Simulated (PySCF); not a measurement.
# Geometry relaxation of BOF

The run: geometry relaxation of BOF, SMILES O=BF. Method and program: M06-2X/6-311++G(2d,2p), RKS (PySCF 2.14.0).

The geometry comes from this level: PBE0-D4/def2-TZVP. Figures and captions count atoms from 1; the log counts them from 0 in places.

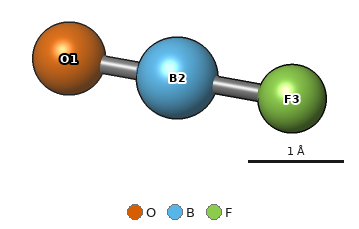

Fig. 1: The starting structure (ball-and-stick view, seen at a tilt; atoms are numbered from 1 in the order of the input).

### Summary

```csv
quantity,value
outcome,converged
total energy,−200.007040 hartree
basis functions,81
HOMO,−11.99 eV
LUMO,−0.53 eV
dipole moment,2.15 D
hardware,"1 thread of Intel Xeon @ 2.50GHz (Skylake/Cascade Lake), 16 GiB of memory available, shared host"
wall time,1.8 min
peak memory,0.81 GiB
```

### Input file (job.py)
```python
# O=BF
from pyscf import gto, dft
from pyscf.geomopt.geometric_solver import kernel as optimise

mol = gto.Mole()
mol.atom = '''
O      1.857790    -1.067884     0.906880
B      0.038361    -0.021921     0.018708
F     -1.896151     1.089994    -0.925588
'''
mol.unit = 'bohr'
mol.spin = 0
mol.max_memory = 1860
mol.basis = '6-311++g(2d,2p)'
mol.verbose = 3
mol.build()

myscf = dft.RKS(mol)
myscf.xc = 'm06-2x'
myscf.conv_tol = 1e-10
myscf.grids.level = 4
converged, mol_eq = optimise(myscf, maxsteps=60, convergence_set='GAU_TIGHT')
print('converged:', converged)
print(mol_eq.tostring())

myscf.reset(mol_eq)
mol = mol_eq
myscf.kernel()
if not myscf.converged:
    myscf = myscf.newton().run(myscf.mo_coeff, myscf.mo_occ)
energy = myscf.e_tot
print('E = %.10f Eh' % energy)
```

Launched with:
```bash
OMP_NUM_THREADS=1 python job.py
```

### Log
```
#|     Arguments passed to driver run_optimizer():      |#
convergence_set           GAU_TIGHT
customengine              <pyscf.geomopt.geometric_solver.PySCFEngine object>
maxiter                   60
----------------------------------------------------------
Custom engine selected.
Bonds will be generated from interatomic distances less than 1.20 times sum of covalent radii
9 internal coordinates being used (instead of 9 Cartesians)
Internal coordinate system (atoms numbered from 1):
Distance 1-2
Distance 2-3
LinearAngleX 1-2-3
LinearAngleY 1-2-3
Translation-X 1-3
Translation-Y 1-3
Translation-Z 1-3
Rotation-A 1-3
Rotation-B 1-3
Rotation-C 1-3
<class 'geometric.internal.Distance'> : 2
<class 'geometric.internal.LinearAngle'> : 2
<class 'geometric.internal.TranslationX'> : 1
<class 'geometric.internal.TranslationY'> : 1
<class 'geometric.internal.TranslationZ'> : 1
<class 'geometric.internal.RotationA'> : 1
<class 'geometric.internal.RotationB'> : 1
<class 'geometric.internal.RotationC'> : 1
> ===== Optimization Info: ====
> Job type: Energy minimization
> Maximum number of optimization cycles: 60
> Initial / maximum trust radius (Angstrom): 0.100 / 0.300
> Convergence Criteria:
> Will converge when all 5 criteria are reached:
>  |Delta-E| < 1.00e-06
>  RMS-Grad  < 1.00e-05
>  Max-Grad  < 1.50e-05
>  RMS-Disp  < 4.00e-05
>  Max-Disp  < 6.00e-05
> === End Optimization Info ===

Geometry optimization cycle 1
Cartesian coordinates (Angstrom)
 Atom        New coordinates             dX        dY        dZ
   O   0.983100  -0.565100   0.479900    0.000000  0.000000  0.000000
   B   0.020300  -0.011600   0.009900    0.000000  0.000000  0.000000
   F  -1.003400   0.576800  -0.489800    0.000000  0.000000  0.000000
converged SCF energy = -200.006990296616
--------------- RKS_Scanner gradients ---------------
         x                y                z
0 O     0.0074288767    -0.0042517699     0.0036569985
1 B    -0.0055361950     0.0031958718    -0.0027032997
2 F    -0.0019334687     0.0011510936    -0.0009134468
----------------------------------------------
cycle 1: E = -200.006990297  dE = -200.007  norm(grad) = 0.011862
Step    0 : Gradient = 6.849e-03/9.308e-03 (rms/max) Energy = -200.0069902966
Hessian Eigenvalues: 5.00000e-02 5.00000e-02 5.00000e-02 ... 2.50000e-01 7.24085e-01 1.01903e+00

Geometry optimization cycle 2
Cartesian coordinates (Angstrom)
 Atom        New coordinates             dX        dY        dZ
   O   0.980619  -0.564079   0.478039   -0.002481  0.001021 -0.001861
   B   0.021550  -0.013050   0.009914    0.001250 -0.001450  0.000014
   F  -1.000874   0.574206  -0.489231    0.002526 -0.002594  0.000569
converged SCF energy = -200.00703998204
--------------- RKS_Scanner gradients ---------------
         x                y                z
0 O     0.0004361822    -0.0002364061     0.0002370114
1 B    -0.0003449064     0.0002165485    -0.0001596507
2 F    -0.0001337062     0.0001159354    -0.0000385025
----------------------------------------------
cycle 2: E = -200.007039982  dE = -4.96854e-05  norm(grad) = 0.000725576
Step    1 : Displace = 2.792e-03/3.816e-03 (rms/max) Trust = 1.000e-01 (=) Grad = 4.189e-04/5.498e-04 (rms/max) E (change) = -200.0070399820 (-4.969e-05) Quality = 1.061
Hessian Eigenvalues: 4.97018e-02 5.00000e-02 5.00000e-02 ... 2.50000e-01 7.19276e-01 9.65971e-01

Geometry optimization cycle 3
Cartesian coordinates (Angstrom)
 Atom        New coordinates             dX        dY        dZ
   O   0.981045  -0.564679   0.477615    0.000426 -0.000600 -0.000424
   B   0.022086  -0.014149   0.009524    0.000536 -0.001100 -0.000390
   F  -1.000392   0.572638  -0.489740    0.000482 -0.001568 -0.000508
converged SCF energy = -200.007040163677
--------------- RKS_Scanner gradients ---------------
         x                y                z
0 O    -0.0000480720     0.0000404368    -0.0000023223
1 B     0.0000111449     0.0000146591     0.0000198431
2 F    -0.0000060546     0.0000415573     0.0000212258
----------------------------------------------
cycle 3: E = -200.007040164  dE = -1.81638e-07  norm(grad) = 8.30571e-05
Step    2 : Displace = 1.928e-04/2.622e-04 (rms/max) Trust = 1.414e-01 (+) Grad = 4.795e-05/6.286e-05 (rms/max) E (change) = -200.0070401637 (-1.816e-07) Quality = 0.534
Hessian Eigenvalues: 2.05509e-02 5.00000e-02 5.00000e-02 ... 2.50000e-01 7.34377e-01 1.39641e+00

Geometry optimization cycle 4
Cartesian coordinates (Angstrom)
 Atom        New coordinates             dX        dY        dZ
   O   0.982316  -0.566186   0.476857    0.001271 -0.001507 -0.000759
   B   0.023191  -0.016541   0.008610    0.001105 -0.002392 -0.000915
   F  -0.999562   0.569310  -0.490971    0.000830 -0.003328 -0.001231
converged SCF energy = -200.007040062202
--------------- RKS_Scanner gradients ---------------
         x                y                z
0 O    -0.0003595861     0.0002169796    -0.0001584604
1 B     0.0002358782    -0.0001101175     0.0001376977
2 F     0.0000795259    -0.0000089438     0.0000593579
----------------------------------------------
cycle 4: E = -200.007040062  dE = 1.01475e-07  norm(grad) = 0.000546026
Step    3 : Displace = 1.274e-04/1.707e-04 (rms/max) Trust = 1.414e-01 (=) Grad = 3.152e-04/4.489e-04 (rms/max) E (change) = -200.0070400622 (+1.015e-07) Quality = -0.325
Poor-quality step dominated by net translation/rotation detected; will project out net forces and torques past this point.
Hessian Eigenvalues: 3.18489e-03 5.00000e-02 5.00000e-02 ... 2.50165e-01 7.40600e-01 2.36969e+00

Geometry optimization cycle 5
Cartesian coordinates (Angstrom)
 Atom        New coordinates             dX        dY        dZ
   O   0.984352  -0.568503   0.475812    0.002036 -0.002317 -0.001045
   B   0.024809  -0.020086   0.007226    0.001618 -0.003544 -0.001383
   F  -0.998422   0.564423  -0.492840    0.001140 -0.004887 -0.001869
converged SCF energy = -200.007039960914
--------------- RKS_Scanner gradients ---------------
         x                y                z
0 O    -0.0004992720     0.0002944103    -0.0002308796
1 B     0.0003330588    -0.0001610545     0.0001938332
2 F     0.0001202431    -0.0000336919     0.0000753875
----------------------------------------------
cycle 5: E = -200.007039961  dE = 1.01288e-07  norm(grad) = 0.000764833
Step    4 : Displace = 6.332e-05/7.992e-05 (rms/max) Trust = 6.369e-05 (-) Grad = 4.398e-04/6.013e-04 (rms/max) E (change) = -200.0070399609 (+1.013e-07) Quality = -0.139
Hessian Eigenvalues: 1.44595e-02 5.00000e-02 5.00000e-02 ... 2.50222e-01 7.38908e-01 1.73727e+00

Geometry optimization cycle 6
Cartesian coordinates (Angstrom)
 Atom        New coordinates             dX        dY        dZ
   O   0.984386  -0.568522   0.475830    0.000035 -0.000018  0.000019
   B   0.024798  -0.020080   0.007220   -0.000011  0.000006 -0.000006
   F  -0.998447   0.564437  -0.492852   -0.000024  0.000013 -0.000012
converged SCF energy = -200.007040026282
--------------- RKS_Scanner gradients ---------------
         x                y                z
0 O    -0.0004153581     0.0002465428    -0.0001897446
1 B     0.0002669145    -0.0001233880     0.0001612818
2 F     0.0001024568    -0.0000234653     0.0000668134
----------------------------------------------
cycle 6: E = -200.007040026  dE = -6.53674e-08  norm(grad) = 0.000630318
Step    5 : Displace = 3.157e-05/4.360e-05 (rms/max) Trust = 3.166e-05 (-) Grad = 3.617e-04/4.963e-04 (rms/max) E (change) = -200.0070400263 (-6.537e-08) Quality = 1.105
Hessian Eigenvalues: 1.44614e-02 5.00000e-02 5.00000e-02 ... 2.50083e-01 7.26091e-01 9.73952e-01

Geometry optimization cycle 7
Cartesian coordinates (Angstrom)
 Atom        New coordinates             dX        dY        dZ
   O   0.984438  -0.568549   0.475859    0.000052 -0.000027  0.000028
   B   0.024783  -0.020072   0.007210   -0.000015  0.000008 -0.000010
   F  -0.998483   0.564456  -0.492871   -0.000037  0.000020 -0.000019
converged SCF energy = -200.00704010105
--------------- RKS_Scanner gradients ---------------
         x                y                z
0 O    -0.0002914630     0.0001759420    -0.0001289319
1 B     0.0001708206    -0.0000687780     0.0001138361
2 F     0.0000746355    -0.0000074415     0.0000534621
----------------------------------------------
cycle 7: E = -200.007040101  dE = -7.47689e-08  norm(grad) = 0.000433454
Step    6 : Displace = 4.719e-05/6.498e-05 (rms/max) Trust = 4.478e-05 (+) Grad = 2.471e-04/3.413e-04 (rms/max) E (change) = -200.0070401011 (-7.477e-08) Quality = 1.025
Hessian Eigenvalues: 1.44614e-02 5.00000e-02 5.00000e-02 ... 2.50058e-01 7.24688e-01 9.75065e-01

Geometry optimization cycle 8
Cartesian coordinates (Angstrom)
 Atom        New coordinates             dX        dY        dZ
   O   0.984505  -0.568580   0.475899    0.000067 -0.000031  0.000040
   B   0.024766  -0.020065   0.007197   -0.000017  0.000007 -0.000013
   F  -0.998533   0.564480  -0.492897   -0.000050  0.000024 -0.000027
converged SCF energy = -200.0070401577
--------------- RKS_Scanner gradients ---------------
         x                y                z
0 O    -0.0001357359     0.0000873884    -0.0000521781
1 B     0.0000553443    -0.0000035220     0.0000561879
2 F     0.0000343727     0.0000158839     0.0000343812
----------------------------------------------
cycle 8: E = -200.007040158  dE = -5.66492e-08  norm(grad) = 0.000193989
Step    7 : Displace = 6.136e-05/8.364e-05 (rms/max) Trust = 6.332e-05 (+) Grad = 1.047e-04/1.466e-04 (rms/max) E (change) = -200.0070401577 (-5.665e-08) Quality = 1.030
Hessian Eigenvalues: 1.44613e-02 5.00000e-02 5.00000e-02 ... 2.50002e-01 7.19651e-01 9.81425e-01

Geometry optimization cycle 9
Cartesian coordinates (Angstrom)
 Atom        New coordinates             dX        dY        dZ
   O   0.984593  -0.568546   0.476004    0.000088  0.000034  0.000105
   B   0.024777  -0.020111   0.007160    0.000011 -0.000046 -0.000037
   F  -0.998576   0.564365  -0.493016   -0.000042 -0.000115 -0.000119
converged SCF energy = -200.007040169841
--------------- RKS_Scanner gradients ---------------
         x                y                z
0 O    -0.0000171812     0.0000211746     0.0000081916
1 B    -0.0000213581     0.0000376746     0.0000141765
2 F    -0.0000075768     0.0000410349     0.0000160246
----------------------------------------------
cycle 9: E = -200.00704017  dE = -1.21413e-08  norm(grad) = 6.98944e-05
Step    8 : Displace = 5.296e-05/6.851e-05 (rms/max) Trust = 8.955e-05 (+) Grad = 6.074e-06/7.624e-06 (rms/max) E (change) = -200.0070401698 (-1.214e-08) Quality = 0.839
Hessian Eigenvalues: 1.41422e-02 4.54781e-02 5.00000e-02 ... 2.50011e-01 7.12671e-01 1.06099e+00

Geometry optimization cycle 10
Cartesian coordinates (Angstrom)
 Atom        New coordinates             dX        dY        dZ
   O   0.984636  -0.568484   0.476084    0.000043  0.000062  0.000081
   B   0.024801  -0.020164   0.007134    0.000024 -0.000053 -0.000026
   F  -0.998576   0.564206  -0.493130   -0.000001 -0.000159 -0.000114
converged SCF energy = -200.007040167683
--------------- RKS_Scanner gradients ---------------
         x                y                z
0 O    -0.0000109490     0.0000182763     0.0000125018
1 B    -0.0000217109     0.0000368056     0.0000116656
2 F    -0.0000136008     0.0000449690     0.0000141883
----------------------------------------------
cycle 10: E = -200.007040168  dE = 2.1582e-09  norm(grad) = 7.05747e-05
```

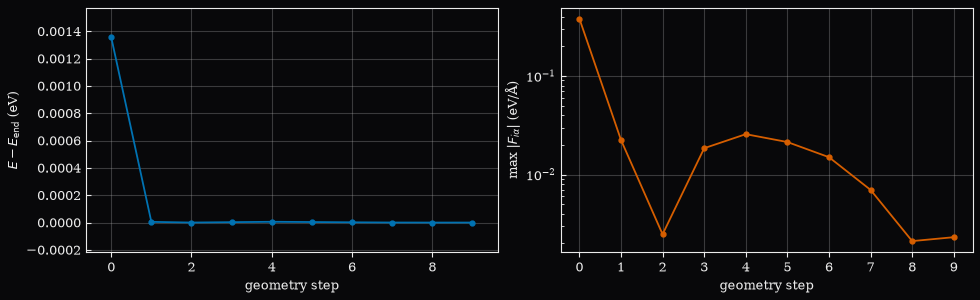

Fig. 2: Progress of the relaxation, step by step (steps are counted from 0). After 9 geometry steps the energy has fallen by 0.001 eV. The largest force component goes from 0.38 to 0.0023 eV/Å. O1 moves most after the best rigid fit: 0.004 Å. By element the largest moves are O 0.004 Å, F 0.003 Å, B 0.001 Å. Among the contacts that change: O1–B2 1.206 → 1.201 Å. (Atoms are counted from 1 in the order of the input.)

```
Step    9 : Displace = 8.015e-06/9.741e-06 (rms/max) Trust = 1.266e-04 (+) Grad = 8.060e-06/1.114e-05 (rms/max) E (change) = -200.0070401677 (+2.158e-09) Quality = -2.183
Hessian Eigenvalues: 1.41422e-02 4.54781e-02 5.00000e-02 ... 2.50011e-01 7.12671e-01 1.06099e+00
Converged! =D

converged: True
O           0.98463578       -0.56848384        0.47608418
B           0.02480083       -0.02016361        0.00713351
F          -0.99857642        0.56420634       -0.49313018
converged SCF energy = -200.007040167685
E = -200.0070401677 Eh
```

### Trajectory as extended XYZ (Å, eV, eV/Å), 10 frames, from step=0 to step=9
```
3
Properties=species:S:1:pos:R:3:forces:R:3 step=0 energy=-5442.46746
O     0.9831   -0.5651    0.4799   -0.3820   0.2186  -0.1880
B     0.0203   -0.0116    0.0099    0.2847  -0.1643   0.1390
F    -1.0034    0.5768   -0.4898    0.0994  -0.0592   0.0470
3
Properties=species:S:1:pos:R:3:forces:R:3 step=1 energy=-5442.46882
O     0.9806   -0.5641    0.4780   -0.0224   0.0122  -0.0122
B     0.0215   -0.0131    0.0099    0.0177  -0.0111   0.0082
F    -1.0009    0.5742   -0.4892    0.0069  -0.0060   0.0020
3
Properties=species:S:1:pos:R:3:forces:R:3 step=2 energy=-5442.46882
O     0.9810   -0.5647    0.4776    0.0025  -0.0021   0.0001
B     0.0221   -0.0141    0.0095   -0.0006  -0.0008  -0.0010
F    -1.0004    0.5726   -0.4897    0.0003  -0.0021  -0.0011
3
Properties=species:S:1:pos:R:3:forces:R:3 step=3 energy=-5442.46882
O     0.9823   -0.5662    0.4769    0.0185  -0.0112   0.0081
B     0.0232   -0.0165    0.0086   -0.0121   0.0057  -0.0071
F    -0.9996    0.5693   -0.4910   -0.0041   0.0005  -0.0031
3
Properties=species:S:1:pos:R:3:forces:R:3 step=4 energy=-5442.46882
O     0.9844   -0.5685    0.4758    0.0257  -0.0151   0.0119
B     0.0248   -0.0201    0.0072   -0.0171   0.0083  -0.0100
F    -0.9984    0.5644   -0.4928   -0.0062   0.0017  -0.0039
3
Properties=species:S:1:pos:R:3:forces:R:3 step=5 energy=-5442.46882
O     0.9844   -0.5685    0.4758    0.0214  -0.0127   0.0098
B     0.0248   -0.0201    0.0072   -0.0137   0.0063  -0.0083
F    -0.9984    0.5644   -0.4929   -0.0053   0.0012  -0.0034
3
Properties=species:S:1:pos:R:3:forces:R:3 step=6 energy=-5442.46882
O     0.9844   -0.5685    0.4759    0.0150  -0.0090   0.0066
B     0.0248   -0.0201    0.0072   -0.0088   0.0035  -0.0059
F    -0.9985    0.5645   -0.4929   -0.0038   0.0004  -0.0027
3
Properties=species:S:1:pos:R:3:forces:R:3 step=7 energy=-5442.46882
O     0.9845   -0.5686    0.4759    0.0070  -0.0045   0.0027
B     0.0248   -0.0201    0.0072   -0.0028   0.0002  -0.0029
F    -0.9985    0.5645   -0.4929   -0.0018  -0.0008  -0.0018
3
Properties=species:S:1:pos:R:3:forces:R:3 step=8 energy=-5442.46882
O     0.9846   -0.5685    0.4760    0.0009  -0.0011  -0.0004
B     0.0248   -0.0201    0.0072    0.0011  -0.0019  -0.0007
F    -0.9986    0.5644   -0.4930    0.0004  -0.0021  -0.0008
3
Properties=species:S:1:pos:R:3:forces:R:3 step=9 energy=-5442.46882
O     0.9846   -0.5685    0.4761    0.0006  -0.0009  -0.0006
B     0.0248   -0.0202    0.0071    0.0011  -0.0019  -0.0006
F    -0.9986    0.5642   -0.4931    0.0007  -0.0023  -0.0007
```

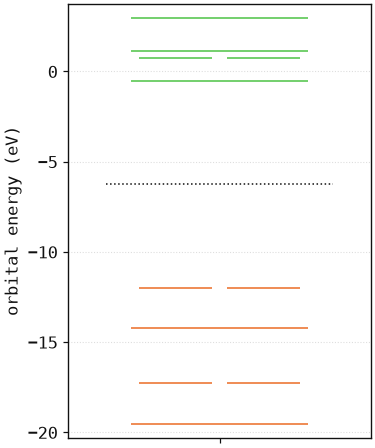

Fig. 3: Orbital energies near the frontier; the dotted line parts filled from empty levels, and levels within 0.02 eV of each other stand side by side. Highest filled −11.99 eV, lowest empty −0.53 eV, 11.46 eV apart.
